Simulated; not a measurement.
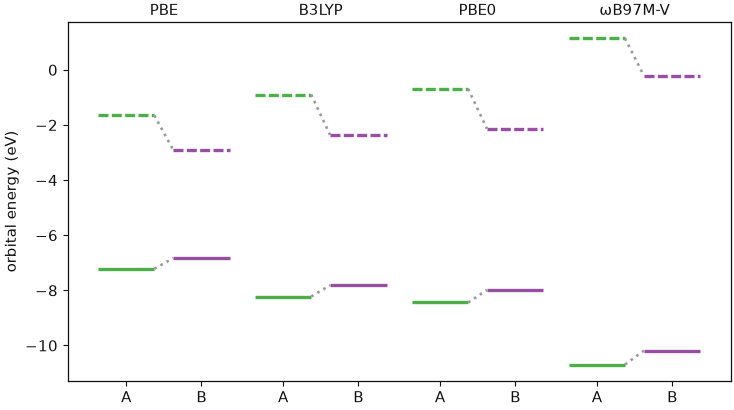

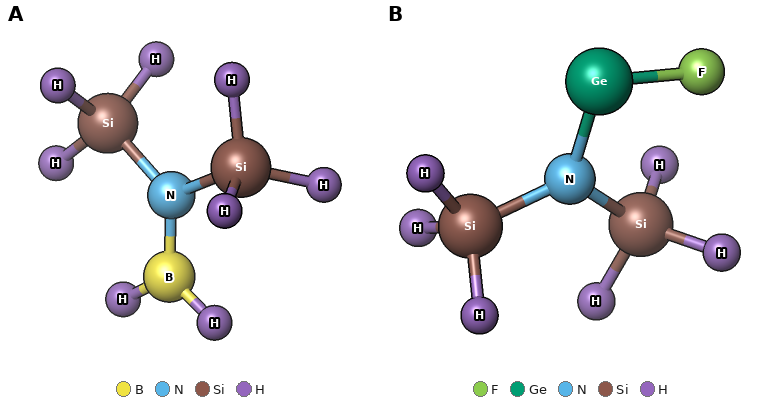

One change: A, BSi₂NH₈ (SMILES BN([SiH3])[SiH3]), becomes B, GeSi₂NH₆F (SMILES [F][Ge][N]([SiH3])[SiH3]). BH₂ on N is replaced by GeF (bound through Ge). HOMO (solid) and LUMO (dashed) computed in def2-TZVPP at PBE0-D4/def2-TZVP geometries, both minima by their frequencies, gas phase. Empty levels above zero depend strongly on the basis.

Q: What does the change do to HOMO and LUMO?

A: PBE: the HOMO rises by 0.39 eV, the LUMO falls by 1.25 eV, and the separation goes from 5.57 to 3.93 eV. B3LYP: the HOMO rises by 0.41 eV, the LUMO falls by 1.46 eV, and the separation goes from 7.32 to 5.45 eV. PBE0: the HOMO rises by 0.46 eV, the LUMO falls by 1.45 eV, and the separation goes from 7.75 to 5.85 eV. ωB97M-V: the HOMO rises by 0.50 eV, the LUMO falls by 1.35 eV, and the separation goes from 11.83 to 9.97 eV.

Q: Do the functionals agree on the effect?

A: They agree on the direction for both levels; the HOMO shift lies between 0.39 and 0.50 eV and the LUMO shift between −1.46 and −1.25 eV, while the separations themselves differ by up to 6.3 eV between functionals.

Note: one conformer of each flexible molecule.
